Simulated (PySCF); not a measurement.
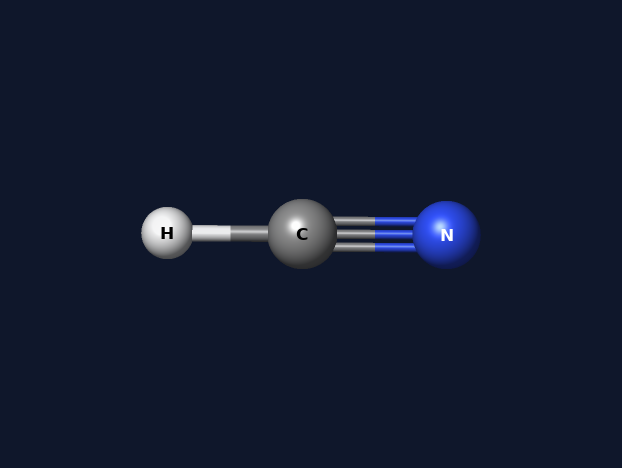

The picture shows a molecular structure as a ball-and-stick model. Double and triple bonds are drawn as two and three sticks.

The geometry was computed by an optimisation with PBE0-D3(BJ)/def2-SVP. No frequency run is at hand to confirm it as a minimum.

Identify the structure.

The molecule is CHN. Its SMILES string is `C#N`. Among its groups: nitrile. The point group is C∞v. All atoms lie on one line. Coordination: 1 C linear.

The PBE0-D3(BJ)/def2-SVP geometry optimisation behind this (3 atoms in its input) needed 3.2 s of wall time on one thread of Arm Neoverse N1, with a peak memory of 0.23 GiB. The host was shared, so the time is rough.
